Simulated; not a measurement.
# W2Se4 sheet: levels of theory

Aim: for W2Se4 sheet, compare levels of theory; the runs are relaxing the atoms and single point.

Computed with an electronic-structure code (DFT PBE+D3(BJ), scalar-relativistic, plane waves, PAW, and further levels as typed in the inputs, unless a step's input says otherwise).

## (1) The starting structure

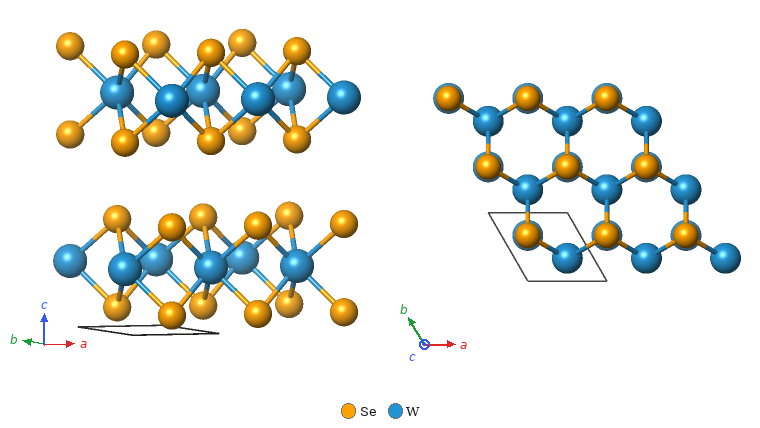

The starting structure, seen from the side (left, normal up) and from above (right) (selenium orange, tungsten blue). 3×3×1 cells are drawn.

Structure file:

```cif
data_structure
_symmetry_space_group_name_H-M 'P 1'
_symmetry_Int_Tables_number 1
_cell_length_a 3.2820
_cell_length_b 3.2820
_cell_length_c 27.8300
_cell_angle_alpha 90.000
_cell_angle_beta 90.000
_cell_angle_gamma 120.000
_cell_volume 259.61
loop_
_atom_site_label
_atom_site_type_symbol
_atom_site_fract_x
_atom_site_fract_y
_atom_site_fract_z
_atom_site_occupancy
Se1 Se 0.66667 0.33333 0.32339 1
W1 W 0.33333 0.66667 0.38358 1
Se2 Se 0.66667 0.33333 0.44377 1
Se3 Se 0.33333 0.66667 0.55623 1
W2 W 0.66667 0.33333 0.61642 1
Se4 Se 0.33333 0.66667 0.67661 1
```

## (2) Relaxing the atoms: W2Se4 sheet, no spin

input.yaml reads:

```yaml
crystal:
  lattice:
    - [3.282, 0.0, 0.0]
    - [-1.641, 2.8422953752, 0.0]
    - [0.0, 0.0, 27.83]
  atoms:
    - { symbol: Se, position: [0.6666666667, 0.3333333333, 0.323392023] }
    - { symbol: W, position: [0.3333333333, 0.6666666667, 0.3835788717] }
    - { symbol: Se, position: [0.6666666667, 0.3333333333, 0.4437657204] }
    - { symbol: Se, position: [0.3333333333, 0.6666666667, 0.5562342796] }
    - { symbol: W, position: [0.6666666667, 0.3333333333, 0.6164211283] }
    - { symbol: Se, position: [0.3333333333, 0.6666666667, 0.676607977] }
  periodic: [true, true, false]
scf:
  occupations: { method: gaussian, width: 0.02 }
  n_extra_bands: 6
output:
  forces: true
  stress: false
  write_density: true
  write_potential: true
  elf: true
  volumetric_format: npy
kpoints:
  mp_grid: { grid: [12, 12, 1] }
hamiltonian:
  xc: pbe
  dispersion: d3bj
relax:
  f_tol: 0.005
  max_steps: 100
```

Launch:

```
$ dft run input.yaml --threads 8 --pin off --max-ram 32768MiB --backend cpu --events-out ev --progress --plain --runs-dir out
```

Standard output, cut to the lines that bear on the results:

```text
Warning: crystal.periodic: the lattice vector that does not repeat stood 0.000° off the slab's normal, 27.830 Å along it as the deck builds it. The run solves the slab on a vector along the normal, 43.460 Å long, with every atom where it was (on the deck's vector they left 18.00 Å outside [...]
Warning: RAYON_NUM_THREADS=8 ignored (pool sized by the plan → 8); use --threads N
[...]
scf.n_extra_bands = 6 over 46 filled bands (N_el = 92.0): the run solves 52 bands
[...]
Pseudopotentials: kind: paw
Pseudopotential: Se, paw, valence charge 16, recommended cutoff 420 eV (normal), Se.paw
Pseudopotential: W, paw, valence charge 14, recommended cutoff 420 eV (normal), W.paw
Functional definition: PBE
[...]
Crystal: 6 atoms, lattice volume = 405.413 Å³
Basis set: ecut = 420 eV, 8077 PW (Γ), exchange–correlation on 48×48×600 points (8 copies of the dense FFT grid, shifted against one another)
Bands: 52, of which v1, the nominal top of the filled ones, is band 46 counted from 1 (45 counted from 0)
Symmetry: 12 space group operations
Space group: P-3m1 (ITA 164), of the structure as read, at distance tolerance 7.4e-5 Å
k-points: 19 of 144
[...]
SCF iter   1: F=—  HF=-42651.637756 eV  |F-HF|=—  |Δ(HF+E_count)|=         —  Δρ=2.59e-3  dr2=5.55e-2  ethr=1.77e-3  ⟨swp⟩=12.0  Hψ=5197  notcnv=0
[...]
relax step   1: F+E_penalty+E_count = -42651.64598502 eV  Δ(F+E_penalty+E_count) = +0.000e0 eV  max|allowed force component| = 2.070e-1 eV/Å  Δτ_max = 0.0000 Å  (7 SCF iters, dr2 threshold 6.25e-7 eV, accepted)
[...]
relax step   3: F+E_penalty+E_count = -42651.65160355 eV  Δ(F+E_penalty+E_count) = -5.619e-3 eV  max|allowed force component| = 3.216e-2 eV/Å  Δτ_max = 0.0419 Å  (10 SCF iters, accepted)
[...]
relax step   4: F+E_penalty+E_count = -42651.65173790 eV  Δ(F+E_penalty+E_count) = -1.343e-4 eV  max|allowed force component| = 6.656e-4 eV/Å  Δτ_max = 0.0049 Å  (7 SCF iters, accepted)
NSCF: frozen V_eff on 19 k-points
[...]
WARN: The output density's exchange-correlation potential varies sharply where the density is thin. Do not read a vacuum level from v_tot or v_xc, or from such a field of the output density. On a cell that repeats whose density bears no net charge and no dipole along the vacuum's axis use [...]
SCF converged after 7 iterations
Free energy (F): -42651.651738 eV
[...]
E sigma→0 (E₀):  -42651.651738 eV
Fermi energy:    -4.281580 eV
[...]
--- Forces (eV/Å), atoms counted from 1 ---
  atom   1  Se     0.00000000    -0.00000000     0.00066556
  atom   2  W     -0.00000000     0.00000000     0.00058748
  atom   3  Se     0.00000000    -0.00000000    -0.00016383
  atom   4  Se    -0.00000000     0.00000000     0.00016383
  atom   5  W     -0.00000000    -0.00000000    -0.00058748
  atom   6  Se    -0.00000000     0.00000000    -0.00066556
[...]
--- Band table (eV; the first three rows and the last of 19) ---
[...]
--- Relaxed structure (4 steps of the walk, 3 accepted, 0 SCFs on fresh bases) ---
  F+E_penalty+E_count = -42651.65173790 eV   max|allowed force component| = 6.656e-4 eV/Å
  cell:  # Å, volume = 405.4128 Å³
    - [3.2819999999881486, 0.0, 0.0]
    - [-1.6409999999940743, 2.8422953752102638, 0.0]
    - [0.0, 0.0, 43.459999999640004]
  atoms:
    - { symbol: Se, position: [0.6666666666666667, 0.3333333333333335, 0.20771069526530442] }
    - { symbol: W, position: [0.3333333333333334, 0.666666666666667, 0.24648593278032052] }
    - { symbol: Se, position: [0.6666666666666667, 0.3333333333333335, 0.2852462120613307] }
    - { symbol: Se, position: [0.3333333333333334, 0.666666666666667, 0.3551127387032926] }
    - { symbol: W, position: [0.6666666666666667, 0.3333333333333335, 0.3938730179843028] }
    - { symbol: Se, position: [0.3333333333333334, 0.666666666666667, 0.4326482554993188] }
```

It took 12 s on 8 threads of AMD EPYC 7R43 (Zen 3), shared host; peak memory 1.4 GiB.

Relaxation path:

| step | energy from step 1 (eV/cell) | largest force component (eV/Å) |
| --- | --- | --- |
| 1 | 0.0000 | 0.2070 |
| 2 | 0.0344 | 0.4695 |
| 3 | -0.0056 | 0.0322 |
| 4 | -0.0058 | 0.0007 |

Step 1 is the start. Step 2 was tried and not accepted.

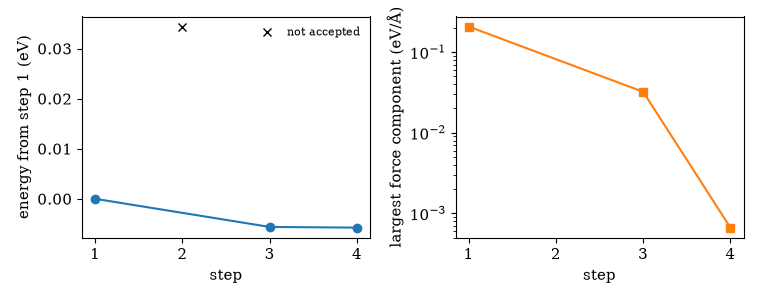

Energy and largest force along the relaxation.

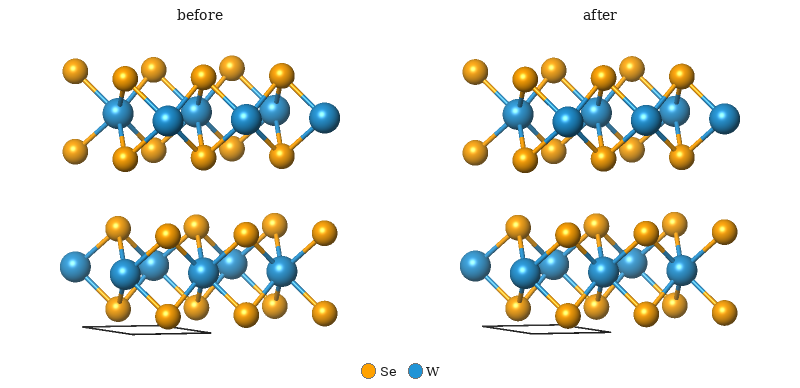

The structure before (left) and after (right) the relaxation, drawn at the same scale. The change is too small to see at this scale.

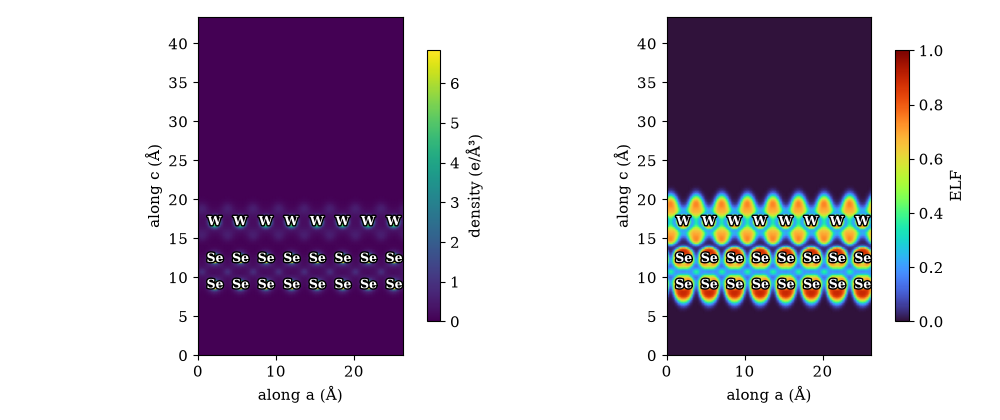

Density (left) and ELF (right) in a lattice plane of the grid's cell (edges 3.28 and 43.46 Å, at 0.333 of the third edge), which holds Se and W. Only atoms in the plane are labelled; the density scale stops at 6.83 e/Å³. Both are smooth fields of the valence electrons: close to the nuclei they are not physical.

Maxima of ELF outside the ion cores: 0.90 beside Se, off the lines to its neighbours, 0.9 Å from Se; 0.80 on the Se–W line, 0.9 Å from Se; 0.51 between the atoms, 1.9 Å from W.

## (3) Single point: PBE

It takes the final geometry of step 2.

input.yaml reads:

```yaml
crystal:
  lattice:
    - [3.282, 0.0, 0.0]
    - [-1.641, 2.8422953752, 0.0]
    - [0.0, 0.0, 43.4599999996]
  atoms:
    - { symbol: Se, position: [0.6666666667, 0.3333333333, 0.2077106953] }
    - { symbol: W, position: [0.3333333333, 0.6666666667, 0.2464859328] }
    - { symbol: Se, position: [0.6666666667, 0.3333333333, 0.2852462121] }
    - { symbol: Se, position: [0.3333333333, 0.6666666667, 0.3551127387] }
    - { symbol: W, position: [0.6666666667, 0.3333333333, 0.393873018] }
    - { symbol: Se, position: [0.3333333333, 0.6666666667, 0.4326482555] }
  periodic: [true, true, false]
scf:
  occupations: { method: gaussian, width: 0.01 }
  n_extra_bands: 8
output:
  eigenvalues: true
  eigenstates:
    kpoints:
      - [0.0, 0.0, 0.0]
      - [0.016667, 0.016667, 0.0]
      - [0.033333, 0.033333, 0.0]
      - [0.05, 0.05, 0.0]
      - [0.066667, 0.066667, 0.0]
      - [0.1, 0.1, 0.0]
      - [0.133333, 0.133333, 0.0]
      - [0.166667, 0.166667, 0.0]
      - [0.2, 0.2, 0.0]
      - [0.233333, 0.233333, 0.0]
      - [0.25, 0.25, 0.0]
      - [0.266667, 0.266667, 0.0]
      - [0.283333, 0.283333, 0.0]
      - [0.3, 0.3, 0.0]
      - [0.316667, 0.316667, 0.0]
      - [0.333333, 0.333333, 0.0]
      - [0.35, 0.35, 0.0]
      - [0.366667, 0.366667, 0.0]
      - [0.383333, 0.383333, 0.0]
      - [0.4, 0.4, 0.0]
      - [0.025, 0.0, 0.0]
      - [0.05, 0.0, 0.0]
      - [0.075, 0.0, 0.0]
      - [0.1, 0.0, 0.0]
      - [0.5, 0.0, 0.0]
    top_band: c8
    e_range: [-2.5, 2.5]
kpoints:
  mp_grid: { grid: [12, 12, 1] }
hamiltonian:
  xc: pbe
```

Launch:

```
$ dft run input.yaml --threads 8 --pin off --max-ram 32768MiB --backend cpu --events-out ev --progress --plain --runs-dir out
```

Standard output, cut to the lines that bear on the results:

```text
Warning: RAYON_NUM_THREADS=8 ignored (pool sized by the plan → 8); use --threads N
scf.n_extra_bands = 8 over 46 filled bands (N_el = 92.0): the run solves 54 bands
[...]
[... 4 set-up lines as earlier in the session ...]
[...]
Crystal: 6 atoms, lattice volume = 405.413 Å³
Basis set: ecut = 420 eV, 8077 PW (Γ)
Bands: 54, of which v1, the nominal top of the filled ones, is band 46 counted from 1 (45 counted from 0)
[... 2 set-up lines as earlier in the session ...]
k-points: 19 of 144
[...]
SCF iter   1: F=—  HF=-42649.224715 eV  |F-HF|=—  |Δ(HF+E_count)|=         —  Δρ=2.59e-3  dr2=5.44e-2  ethr=1.77e-3  ⟨swp⟩=13.2  Hψ=5579  notcnv=0
[...]
SCF iter   8: F=-42649.232140 eV  HF=-42649.232140 eV  |F-HF|=5.12e-9  |Δ(HF+E_count)|=   2.13e-7  Δρ=1.95e-6  dr2=3.44e-8  ethr=1.09e-10  ⟨swp⟩=13.2  Hψ=4007  notcnv=0
[...]
NSCF: frozen V_eff on 25 k-points
SCF converged after 8 iterations
Free energy (F): -42649.232140 eV
[...]
E sigma→0 (E₀):  -42649.232140 eV
Fermi energy:    -4.281765 eV
[...]
--- Band table (eV; the first three rows and the last of 19) ---
[...]
```

Run time: 6.7 s. Hardware: 8 threads of AMD EPYC 7R43 (Zen 3), shared host; peak memory 1.4 GiB.

## (4) Single point: PBE with spin-orbit coupling

It takes the final geometry of step 2.

Edit input.yaml of step 3 so:

```diff
@@ -51 +51,5 @@
   xc: pbe
+  pseudopotentials: { kind: paw_fr }
+magnetization:
+  noncollinear: true
+  spin_orbit: true
```

Launch:

```
$ dft run input.yaml --threads 8 --pin off --max-ram 32768MiB --backend cpu --events-out ev --progress --plain --runs-dir out
```

Standard output, cut to the lines that bear on the results:

```text
Warning: RAYON_NUM_THREADS=8 ignored (pool sized by the plan → 8); use --threads N
scf.n_extra_bands = 8 over 92 filled bands (N_el = 92.0): the run solves 100 bands
[...]
Pseudopotentials: kind: paw_fr
Pseudopotential: Se, paw_fr, valence charge 16, recommended cutoff 420 eV (normal), Se.paw#standard-fr
Pseudopotential: W, paw_fr, valence charge 14, recommended cutoff 420 eV (normal), W.paw#standard-fr
[... 1 set-up line as earlier in the session ...]
[...]
non-collinear run that drives no moment, with spin-orbit: no starting moment large enough to seed its density (crystal.atoms[].spin), no starting occupations that ask for one, no magnetisation constraint and no magnetic field, so the semilocal B_xc is pinned to zero
Crystal: 6 atoms, lattice volume = 405.413 Å³
Basis set: ecut = 420 eV, 8077 PW (Γ)
Bands: 100, of which v1, the nominal top of the filled ones, is band 92 counted from 1 (91 counted from 0)
[...]
SCF iter  11: F=-42699.089567 eV  HF=-42699.089567 eV  |F-HF|=2.04e-8  |Δ(HF+E_count)|=   7.94e-8  Δρ=1.07e-6  dr2=1.42e-8  dr2_m=0.00e0 (ungated)  ethr=1.09e-10  |M|=0.00e0 ∫|m|=0.00e0 μB  |m|>n=0.0e0 m-floor=0.0e0 τ_xc=0.0e0  ⟨swp⟩=11.8  Hψ=4733  notcnv=0
[...]
NSCF: frozen V_eff on 25 k-points
SCF converged after 11 iterations
Magnetization: |M| = 0.0000 μB,  M = (+0.0000, +0.0000, +0.0000) μB
Absolute magnetization: 0.0000 μB (∫|m|)
  site 0: m = (+0.0000, +0.0000, +0.0000) μB, |m| = 0.0000 μB  (R = 1.05 Å)
  site 1: m = (+0.0000, +0.0000, +0.0000) μB, |m| = 0.0000 μB  (R = 1.05 Å)
  site 2: m = (+0.0000, +0.0000, +0.0000) μB, |m| = 0.0000 μB  (R = 1.05 Å)
  site 3: m = (+0.0000, +0.0000, +0.0000) μB, |m| = 0.0000 μB  (R = 1.05 Å)
  site 4: m = (+0.0000, +0.0000, +0.0000) μB, |m| = 0.0000 μB  (R = 1.05 Å)
  site 5: m = (+0.0000, +0.0000, +0.0000) μB, |m| = 0.0000 μB  (R = 1.05 Å)
Free energy (F): -42699.089567 eV
[...]
E sigma→0 (E₀):  -42699.089567 eV
Fermi energy:    -4.236437 eV
[...]
--- Band table (eV; the first three rows and the last of 19) ---
[...]
```

It took 73 s on 8 threads of AMD EPYC 7R43 (Zen 3), shared host; peak memory 4.7 GiB.

## (5) Single point: LDA with spin-orbit coupling

It takes the final geometry of step 2.

Edit input.yaml of step 4 so:

```diff
@@ -47,2 +47,6 @@
     e_range: [-2.5, 2.5]
+  write_density: true
+  write_potential: true
+  elf: true
+  volumetric_format: npy
 kpoints:
@@ -50,3 +54,3 @@
 hamiltonian:
-  xc: pbe
+  xc: lda
   pseudopotentials: { kind: paw_fr }
```

Launch:

```
$ dft run input.yaml --threads 8 --pin off --max-ram 32768MiB --backend cpu --events-out ev --progress --plain --runs-dir out
```

Standard output, cut to the lines that bear on the results:

```text
[...]
NSCF: frozen V_eff on 25 k-points
WARN: The output density's exchange-correlation potential varies sharply where the density is thin. Do not read a vacuum level from v_tot or v_xc, or from such a field of the output density. On a cell that repeats whose density bears no net charge and no dipole along the vacuum's axis use [...]
SCF converged after 10 iterations
Magnetization: |M| = 0.0000 μB,  M = (+0.0000, +0.0000, +0.0000) μB
Absolute magnetization: 0.0000 μB (∫|m|)
  site 0: m = (+0.0000, +0.0000, +0.0000) μB, |m| = 0.0000 μB  (R = 1.05 Å)
  site 1: m = (+0.0000, +0.0000, +0.0000) μB, |m| = 0.0000 μB  (R = 1.05 Å)
  site 2: m = (+0.0000, +0.0000, +0.0000) μB, |m| = 0.0000 μB  (R = 1.05 Å)
  site 3: m = (+0.0000, +0.0000, +0.0000) μB, |m| = 0.0000 μB  (R = 1.05 Å)
  site 4: m = (+0.0000, +0.0000, +0.0000) μB, |m| = 0.0000 μB  (R = 1.05 Å)
  site 5: m = (+0.0000, +0.0000, +0.0000) μB, |m| = 0.0000 μB  (R = 1.05 Å)
Free energy (F): -41844.058730 eV
[...]
E sigma→0 (E₀):  -41844.058730 eV
Fermi energy:    -4.536172 eV
[...]
--- Band table (eV; the first three rows and the last of 19) ---
[...]
```

It took 80 s on 8 threads of AMD EPYC 7R43 (Zen 3), shared host; peak memory 4.7 GiB.

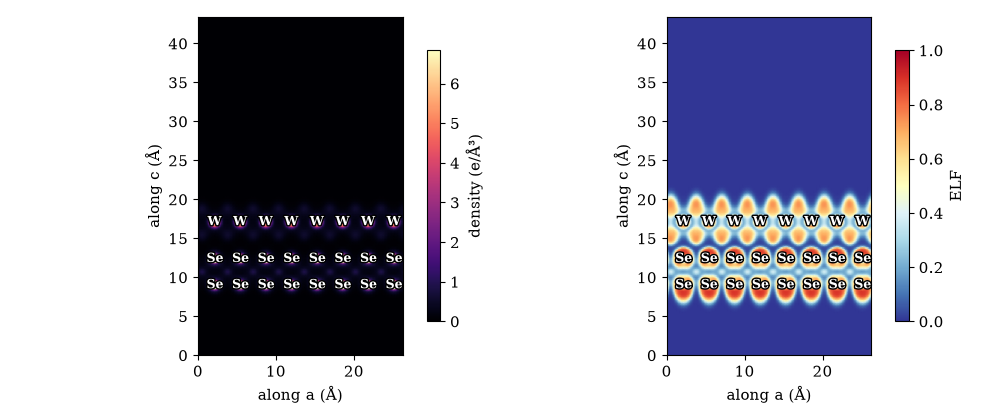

Density (left) and ELF (right) in a lattice plane of the grid's cell (edges 3.28 and 43.46 Å, at 0.333 of the third edge), which holds Se and W. Only atoms in the plane are labelled; the density scale stops at 6.84 e/Å³. Both are smooth fields of the valence electrons: close to the nuclei they are not physical.

The highest ELF values outside the cores: 0.89 beside Se, off the lines to its neighbours, 0.9 Å from Se; 0.80 on the Se–W line, 0.9 Å from Se; 0.49 between the atoms, 1.9 Å from W.

## (6) Single point: r2SCAN with spin-orbit coupling

It takes the final geometry of step 2.

Edit input.yaml of step 5 so:

```diff
@@ -47,6 +47,2 @@
     e_range: [-2.5, 2.5]
-  write_density: true
-  write_potential: true
-  elf: true
-  volumetric_format: npy
 kpoints:
@@ -54,3 +50,3 @@
 hamiltonian:
-  xc: lda
+  xc: r2scan
   pseudopotentials: { kind: paw_fr }
```

Launch:

```
$ dft run input.yaml --threads 8 --pin off --max-ram 32768MiB --backend cpu --events-out ev --progress --plain --runs-dir out
```

Standard output, cut to the lines that bear on the results:

```text
Warning: RAYON_NUM_THREADS=8 ignored (pool sized by the plan → 8); use --threads N
scf.n_extra_bands = 8 over 92 filled bands (N_el = 92.0): the run solves 100 bands
[...]
[... 1 set-up line as earlier in the session ...]
Pseudopotential: Se, paw_fr, valence charge 16, recommended cutoff 500 eV (meta_gga), Se.paw#standard-fr
Pseudopotential: W, paw_fr, valence charge 14, recommended cutoff 500 eV (meta_gga), W.paw#standard-fr
Functional definition: r2SCAN
[...]
non-collinear run that drives no moment, with spin-orbit: no starting moment large enough to seed its density (crystal.atoms[].spin), no starting occupations that ask for one, no magnetisation constraint and no magnetic field, so the semilocal B_xc is pinned to zero
Crystal: 6 atoms, lattice volume = 405.413 Å³
Basis set: ecut = 500 eV, 10089 PW (Γ), exchange–correlation on 96×96×1280 points (64 copies of the dense FFT grid, shifted against one another)
[...]
NSCF: frozen V_eff on 25 k-points
SCF converged after 11 iterations
an eigenvalue changed by more than its tolerance at an iteration that met the thresholds in force, so the SCF went on 1 time: the last check found none over its tolerance
Magnetization: |M| = 0.0000 μB,  M = (+0.0000, +0.0000, +0.0000) μB
Absolute magnetization: 0.0000 μB (∫|m|)
  site 0: m = (+0.0000, +0.0000, +0.0000) μB, |m| = 0.0000 μB  (R = 1.05 Å)
  site 1: m = (+0.0000, +0.0000, +0.0000) μB, |m| = 0.0000 μB  (R = 1.05 Å)
  site 2: m = (+0.0000, +0.0000, +0.0000) μB, |m| = 0.0000 μB  (R = 1.05 Å)
  site 3: m = (+0.0000, +0.0000, +0.0000) μB, |m| = 0.0000 μB  (R = 1.05 Å)
  site 4: m = (+0.0000, +0.0000, +0.0000) μB, |m| = 0.0000 μB  (R = 1.05 Å)
  site 5: m = (+0.0000, +0.0000, +0.0000) μB, |m| = 0.0000 μB  (R = 1.05 Å)
Free energy (F): -42649.024105 eV
[...]
E sigma→0 (E₀):  -42649.024105 eV
Fermi energy:    -4.370733 eV
[...]
--- Band table (eV; the first three rows and the last of 19) ---
[...]
  the weakly bound empty levels are not read free of the cell's end (spinor_tau)
```

It took 2.3 min on 8 threads of AMD EPYC 7R43 (Zen 3), shared host; peak memory 6.7 GiB.

## (7) The runs side by side

| step | level | energy (eV) | gap on the mesh (eV) | time |
| --- | --- | --- | --- | --- |
| 2 | PBE+D3(BJ) | -42651.652 | 1.29 | 12 s |
| 3 | PBE | -42649.232 | 1.29 | 6.7 s |
| 4 | PBE with spin-orbit coupling | -42699.090 | 1.17 | 73 s |
| 5 | LDA with spin-orbit coupling | -41844.059 | 1.14 | 80 s |
| 6 | r2SCAN with spin-orbit coupling | -42649.024 | 1.31 | 2.3 min |

Totals of different systems or levels have different zeros; only balanced differences at one level mean anything.

**Reading.** The gap on the mesh runs from 1.14 eV with LDA with spin-orbit coupling to 1.31 eV with r2SCAN with spin-orbit coupling.
